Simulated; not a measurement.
## Single-point calculation, with input and output: Gd₂SO₂

Gd₂SO₂ (P-3m1, 5 atoms in the cell), computed with DFT PBEsol, scalar-relativistic, plane waves, PAW, spin-polarised.

The structure was built on a prototype by a generator; it need not be a known phase. It belongs to a series of runs on one base structure; here: band edges sought over the zone. Figures and captions count atoms from 1; the log counts them from 0 in places.

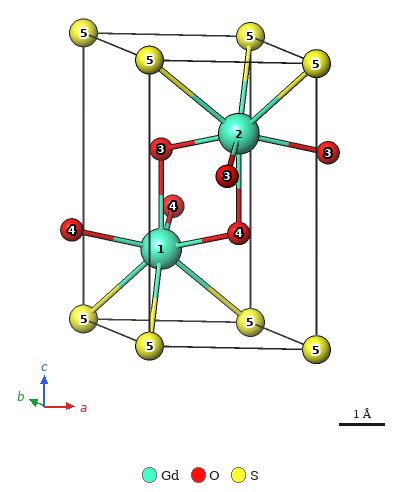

The structure (ball-and-stick view of the cell of the calculation, seen slightly off an axis; bonded neighbours outside the cell are drawn too; atoms are numbered from 1 in the order of the input). An atom can appear more than once, as a periodic image. Near neighbours in the periodic cell (some may lie outside the picture): Gd has 4 O at 2.28 to 2.30 Å and 3 S at 2.88 Å; O has 4 Gd at 2.28 to 2.30 Å; S has 6 Gd at 2.88 Å.

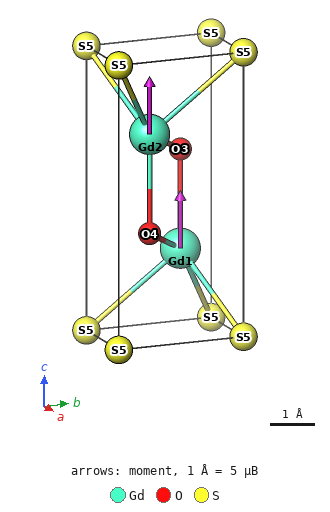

Magnetic moments of the sites as pink arrows (ball-and-stick view of the cell of the calculation, seen slightly off an axis; atoms are numbered from 1 in the order of the input); small moments hardly show. The run is collinear, so the axis drawn is arbitrary. Site moments: Gd1, Gd2 (6.78 μB). They are counted near the atoms and needn't add up to the moment of the cell.

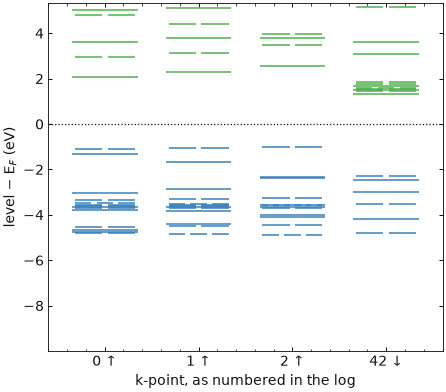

Kohn–Sham levels near the Fermi level (dotted) at the few k-points that the log prints; levels within 0.02 eV of each other stand side by side. Among these points the highest filled and lowest empty levels are 2.32 eV apart; the gap on the full mesh, 1.98 eV, has an edge at a point that isn't printed.

The input and output of the run follow.

### Input file
```yaml
crystal:
  lattice:
    - [3.8178916397, 0.0, 0.0]
    - [-1.9089458198, 3.3063911488, 0.0]
    - [0.0, 0.0, 6.5947393517]
  atoms:
    - { symbol: Gd, position: [0.3333333333, 0.6666666667, 0.2807389023], spin: 7.46 }
    - { symbol: Gd, position: [0.6666666667, 0.3333333333, 0.7192610977], spin: 7.46 }
    - { symbol: O, position: [0.3333333333, 0.6666666667, 0.6294763236] }
    - { symbol: O, position: [0.6666666667, 0.3333333333, 0.3705236764] }
    - { symbol: S, position: [0.0, 0.0, 0.0] }
basis:
  ecutwfc: 420
  xc_grid: 2
kpoints:
  mp_grid: { grid: [9, 9, 4] }
  band_path: { path: [VBM, CBM], npoints: 2 }
hamiltonian:
  xc: pbesol
scf:
  occupations: { method: gaussian, width: 0.02 }
  lower_state_search: "off"
output:
  forces: true
  stress: true
  eigenvalues: true
  populations: true
  hubbard: { sites: [{ species: Gd, l: f }] }
magnetization:
  spin_polarized: true
checkpoint:
  read: start.run
  write: ck
  compress: false
  write_wavefunctions: false
  write_every: 100000
```

Launched with:
```bash
dft run input.yaml --threads 8 --pin off --max-ram 14336MiB --backend cpu --events-out ev --progress --plain --runs-dir out
```

### Output
```
Warning: checkpoint.read: spin seed differs: saved ad7d86d9315f…, current ed1dae37c523…; the loaded state replaces the seed-built initial guess (but the starting_ns of a DFT+U solve that opens without the state's occupation matrices), so the run may converge into the producing seed's basin, or, where the symmetry group that follows from this deck's starting moments and starting_ns does not hold the saved magnetisation, lose that magnetisation at its first build. Where atoms have moved since the state was saved, this difference can also decide whether moments are moved with them. A self-consistent run of this deck without the state starts from its starting moments and, under a DFT+U term, its starting_ns
Gd: projections on atomic orbitals take those of the free atom [Kr 4d10] 4f7 5s2 5p6 5d1 6s2, of charge +0.00 (hamiltonian.pseudopotentials.projection_atoms); the dataset's partial waves leave at most 2.5e-4 of an orbital's norm unspanned inside its sphere
Engine: dft, x86_64-unknown-linux-gnu
Pseudopotentials: kind: paw
Pseudopotential: Gd, paw, valence charge 18, recommended cutoff 420 eV (normal), Gd.paw
Pseudopotential: O, paw, valence charge 6, recommended cutoff 420 eV (normal), O.paw
Pseudopotential: S, paw, valence charge 6, recommended cutoff 420 eV (normal), S.paw
Functional definition: PBEsol
  exchange = pbesol_x
  correlation = pbesol_c
Crystal: 5 atoms, lattice volume = 83.248 Å³
Basis set: ecut = 420 eV, 1631 PW (Γ), exchange–correlation on 54×54×90 points (8 copies of the dense FFT grid, shifted against one another)
Bands: 42, of which v1, the nominal top of the filled ones, is band 27 counted from 1 (26 counted from 0)
Symmetry: 12 space group operations
Space group: P-3m1 (ITA 164), of the structure as read, at distance tolerance 4.4e-5 Å
Magnetic group: BNS 164.85 (UNI 1315), of the structure as read, at distance tolerance 4.4e-5 Å
k-points: 43 of 324
Non-local potential: Gd, projectors of the file, l = 0: 3, l = 1: 2, l = 2: 2, l = 3: 3
Non-local potential: O, projectors of the file, l = 0: 2, l = 1: 2, l = 2: 1
Non-local potential: S, projectors of the file, l = 0: 2, l = 1: 2, l = 2: 2
PAW form: soft (Blöchl's): semilocal exchange-correlation on the pseudo side does not see the compensation charge
PAW frozen core: Gd, regenerated for the run's functional, and the local potential with it (the file was generated under x = pbe(κ = 0.804, μ = 0.2195149727645171), c = pbe(β = 0.06672455060314922))
PAW frozen core: O, regenerated for the run's functional, and the local potential with it (the file was generated under x = pbe(κ = 0.804, μ = 0.2195149727645171), c = pbe(β = 0.06672455060314922))
PAW frozen core: S, regenerated for the run's functional, and the local potential with it (the file was generated under x = pbe(κ = 0.804, μ = 0.2195149727645171), c = pbe(β = 0.06672455060314922))
PAW one-centre angular grid: Gd, 590 points (default); XC on 64 Gauss nodes
PAW one-centre angular grid: O, 110 points (default); XC on 64 Gauss nodes
PAW one-centre angular grid: S, 110 points (default); XC on 64 Gauss nodes
Initial density: read from a saved state, or passed on in memory by an earlier SCF of this step, an earlier step, the calling program or the single point that the run made first
Stability of the state it starts from, as read at its close in the collinear treatment: not read negative (Ritz values of 1 − χ₀K, real part plus size of imaginary part, from 1.0 to 1.7, by its mixing steps under the symmetry group of the SCF that read it); its run was given moments
Starting moments: Σ|m| = 14.92 μB on 2 of 5 sites; this step starts from the density that it was given
Initial wavefunctions: pseudopotential atomic-orbital guess
Functional: x = pbesol(κ = 0.804, μ = 0.12345679012345678), c = pbesol(β = 0.046)
iter 1 solved again at ethr=4.79e-9 eV; its pass at ethr=3.10e-3 eV (dr2=2.59e-6 eV) is discarded
SCF iter   1: F=—  HF=-20473.531680 eV  |F-HF|=—  |Δ(HF+E_count)|=         —  Δρ=1.47e-7 (↑1.18e-7 ↓1.47e-7)  dr2=4.01e-11  dr2_m=1.93e-12  M=14.000 μB ∫|m|=14.003 μB  β_m=0.30  ethr=4.79e-9  ⟨swp⟩=4.4  Hψ=27746  notcnv=0
eigensolver tolerance schedule: the retry pair's looser diagonalisation over-reported the residual by 64505.65 of it (diagonalisation noise at 0.11 of the residual, at the tolerance the schedule requests for it); recorded, not acted on — ethr = c·dr2/N_el stays at c = 1.0e-1
preconditioner: auto → Resta (q_TF=auto, 2.538 Å⁻¹)  ε∞=6.3  [insulator: Δε(μ)=1.978 eV  Ē_g=12.444 eV  σ=0.020 eV  W_gap=1.00  n_scr=22 (ndim 8)  ℏωp=28.8 eV  f_vac=0.022  D(μ)=0.00/eV (n_scr^D=0)  ε∞_Penn≈6.3]
spin=Collinear: Resta preconditioning applied to the charge; magnetization (m = ρ↑ − ρ↓) channel mixes plain (no charge-response kernel on spin).
SCF iter   2: F=-20473.531680 eV  HF=-20473.531680 eV  |F-HF|=7.28e-12  |Δ(HF+E_count)|=   1.01e-7  Δρ=1.22e-7 (↑6.72e-8 ↓1.22e-7)  dr2=2.59e-11  dr2_m=9.03e-13  M=14.000 μB ∫|m|=14.003 μB  ethr=1.00e-12  ⟨swp⟩=6.1  Hψ=12741  notcnv=0
SCF 1 converged in 2 iterations: F = -20473.531680 eV  dr2 = 2.59e-11
  greatest PAW one-centre occupation: 0.999 electrons in one spin orbital (limit 2), on the Gd atom at site 1 (counted from 0), in its partial waves of l = 0
NSCF: frozen V_eff on 34 k-points
NSCF: frozen V_eff on 34 k-points
NSCF: frozen V_eff on 16 k-points
NSCF: frozen V_eff on 8 k-points
NSCF: frozen V_eff on 8 k-points
NSCF: frozen V_eff on 8 k-points
NSCF: frozen V_eff on 8 k-points
NSCF: frozen V_eff on 3 k-points
SCF converged after 2 iterations
Magnetization: 14.0000 μB (34.0000 up, 20.0000 down)
Absolute magnetization: 14.0038 μB (∫|ρ↑−ρ↓|, with the PAW one-centre terms)
Spin contamination: 0.0142 ħ² per cell (⟨S²⟩ above its minimum at these occupations)
Per-site moments (μB) at R_I (Å): [(6.779732108377984, 0.9414906036534937), (6.779732108377984, 0.9414906036534937), (0.008271235413813083, 0.9414906036534937), (0.00827123541381225, 0.9414906036534937), (0.008152058782583706, 1.1874303172098075)]
Free energy (F): -20473.531680 eV
Harris-Foulkes:  -20473.531680 eV  (|F-HF|=7.28e-12)
Internal energy: -20473.531680 eV  (E = F + TS)
E sigma→0 (E₀):  -20473.531680 eV
Fermi energy:    12.345475 eV
--- Per-component energies (eV) ---
  E_band       = 42.209366
  E_kinetic    = 1269.383252
  E_local      = -5001.655859  (includes V_loc(G=0)·N_el)
  E_nonlocal   = 708.049009
  E_hartree    = 2069.938890
  E_xc         = -710.065819
  E_vxc        = -785.673622  (∫ρ·V_xc dr)
  E_paw        = -13582.551267  (= ΣΔE_a)
  E_vpaw       = -287.775981  (= ΣTr[D̂ρ^β])
  E_aug_tail   = 0.004848  (compensation charges beyond the density's cutoff)
  E_ewald      = -5228.089601
  E_core_change = 1.454867  (= ΣΔE_core)
  E_smearing   = -0.000000  (= −TS)
  E_closure    = -0.000000  (closes the sum)
  Σ components = -20473.531680   (vs F -20473.531680, Δ=0.00e0)
--- Forces (eV/Å), atoms counted from 1 ---
  atom   1  Gd     0.00000000     0.00000000     0.00012222
  atom   2  Gd    -0.00000000    -0.00000000    -0.00012222
  atom   3  O      0.00000000     0.00000000     0.00006703
  atom   4  O      0.00000000    -0.00000000    -0.00006703
  atom   5  S     -0.00000000     0.00000000     0.00000000
  max |Σ_I F_I| component: 1.02e-16 eV/Å
--- Stress (GPa, compression-positive) ---
       -0.003773       0.000000      -0.000000
        0.000000      -0.003773       0.000000
        0.000000       0.000000      -0.002644
  P = ⅓ Tr σ = -0.0034 GPa (-0.034 kbar)
--- Band table (eV; the first three rows and the last of 86) ---
  k-point 0 ↑: bands = ["-31.8095", "-31.7654", "-10.0528", "-9.1899", "-9.1899", "-9.1017", "-9.1017", "-9.0972", "-5.4275", "-5.2260", "0.1747", "7.5390", "7.5390", "7.6122", "7.6580", "7.8033", "7.8033", "8.5415", "8.6316", "8.6316", "8.7130", "8.7381", "8.7381", "8.7796", "8.7832", "8.8740", "8.8740", "8.8819", "8.9956", "8.9956", "9.2901", "11.0374", "11.2391", "11.2391", "14.4089", "15.2861", "15.2861", "15.9404", "17.1420", "17.1420", "17.3493", "18.2808"]
  k-point 1 ↑: bands = ["-31.8079", "-31.7670", "-10.0141", "-9.1877", "-9.1877", "-9.1596", "-9.1038", "-9.1038", "-5.4281", "-5.1714", "0.1080", "7.4836", "7.4836", "7.4853", "7.8466", "7.8466", "7.9439", "8.4948", "8.6345", "8.6345", "8.7093", "8.7464", "8.7464", "8.7797", "8.7831", "8.8159", "8.8159", "8.8300", "9.0436", "9.0436", "9.4832", "10.6620", "11.2952", "11.2952", "14.6354", "15.4925", "15.4925", "16.1446", "16.7405", "16.7405", "17.4535", "18.1741"]
  k-point 2 ↑: bands = ["-31.8062", "-31.7687", "-9.9696", "-9.2273", "-9.1854", "-9.1854", "-9.1061", "-9.1061", "-5.4279", "-5.1174", "0.0415", "7.4392", "7.4392", "7.4437", "7.8788", "7.8788", "8.2708", "8.3230", "8.6382", "8.6382", "8.7052", "8.7660", "8.7660", "8.7661", "8.7661", "8.7799", "8.7829", "8.7940", "9.0693", "9.0693", "9.9527", "10.0188", "11.3566", "11.3566", "14.9154", "15.8066", "15.8066", "16.1242", "16.3063", "16.3063", "17.8412", "18.0098"]
  k-point 42 ↓: bands = ["-28.7341", "-28.7341", "-8.6719", "-8.6719", "-7.4347", "-7.3112", "-7.0325", "-7.0325", "-3.7028", "-3.7028", "0.5723", "7.5684", "7.5684", "8.1443", "8.8213", "8.8213", "9.3730", "9.8998", "10.0736", "10.0736", "13.6815", "13.8009", "13.8009", "13.8306", "13.9073", "13.9073", "13.9457", "13.9457", "13.9507", "14.0047", "14.1265", "14.1265", "14.2154", "14.2154", "15.4254", "15.9785", "17.4817", "17.4817", "18.8087", "18.9123", "18.9123", "19.6279"]
--- Löwdin populations: 5 sites ---
  site symbol       q [e]    m [muB]
     0     Gd     17.2145     6.9674
     1     Gd     17.2145     6.9674
     2      O      6.5550     0.0224
     3      O      6.5550     0.0224
     4      S      6.3603     0.0171
  spilling = 0.001864 (of n_electrons = 54.000000)
--- Occupation matrices: 2 shells (Löwdin-built; ε = 2.00e-2, provisional) ---
  Gd0 f_4F: site group C3v (3m)
  Gd0 f_4F up     Tr n = 6.9921  λ = 0.997 0.999 0.999 0.999 0.999 0.999 1.000  [7× z3 0.14 E(0.57)]
  Gd0 f_4F dn     Tr n = 0.1365  λ = 0.014 0.015 0.015 0.015 0.020 0.020 0.036  [7× z3 0.14 E(0.57)]
  Gd1 f_4F: site group C3v (3m)
  Gd1 f_4F up     Tr n = 6.9921  λ = 0.997 0.999 0.999 0.999 0.999 0.999 1.000  [7× z3 0.14 E(0.57)]
  Gd1 f_4F dn     Tr n = 0.1365  λ = 0.014 0.015 0.015 0.015 0.020 0.020 0.036  [7× z3 0.14 E(0.57)]
  Tr n, λ and their labels are of the run-group-symmetrised matrices; stabiliser: 12 of 24 elements of G0×{1,Θ} (closed), max defect 5.7e-15 at τ = 4.2e-3
```

### File populations.tsv
```
# site	symbol	l	j	q_up	q_dn
# orbitals = lowdin
# n_electrons = 54.000000
# spilling = 0.001864
# projection_atom_Gd: [Kr 4d10] 4f7 5s2 5p6 5d1 6s2
0	Gd	0_5S	-	0.982720	0.984524
0	Gd	0_6S	-	0.193748	0.181415
0	Gd	1_5P	-	2.987851	2.982501
0	Gd	2_5D	-	0.934480	0.838603
0	Gd	3_4F	-	6.992113	0.136509
1	Gd	0_5S	-	0.982720	0.984524
1	Gd	0_6S	-	0.193748	0.181415
1	Gd	1_5P	-	2.987851	2.982501
1	Gd	2_5D	-	0.934480	0.838603
1	Gd	3_4F	-	6.992113	0.136509
2	O	0_2S	-	0.839182	0.839290
2	O	1_2P	-	2.449518	2.427055
3	O	0_2S	-	0.839182	0.839290
3	O	1_2P	-	2.449518	2.427055
4	S	0_3S	-	0.812442	0.812941
4	S	1_3P	-	2.376268	2.358678
```

### Summary

| quantity | value |
| --- | --- |
| outcome | converged |
| space group (tolerance 0.01 Å) | P-3m1 (164) |
| electrons treated | 54 |
| free energy | −20473.5317 eV |
| Fermi energy | 12.345 eV |
| gap on the k-point mesh | 1.98 eV |
| gap on the band path | 1.98 eV |
| net moment of the cell | 14.00 μB |
| integrated absolute moment | 14.00 μB |
| pressure | 0.00 GPa |
| largest force (length of the vector) | under 0.001 eV/Å |
| hardware | 8 threads of AMD EPYC (Zen 5), 32 GiB of memory available, shared host |
| wall time | 1.8 s (CPU time 11 s) |
| peak memory | 0.69 GiB |

The electronic state found may not be the lowest one. Warnings of the run: the state was not tested for a lower one. Semilocal DFT without U tends to delocalise the f electrons of such compounds and to underestimate the gap.
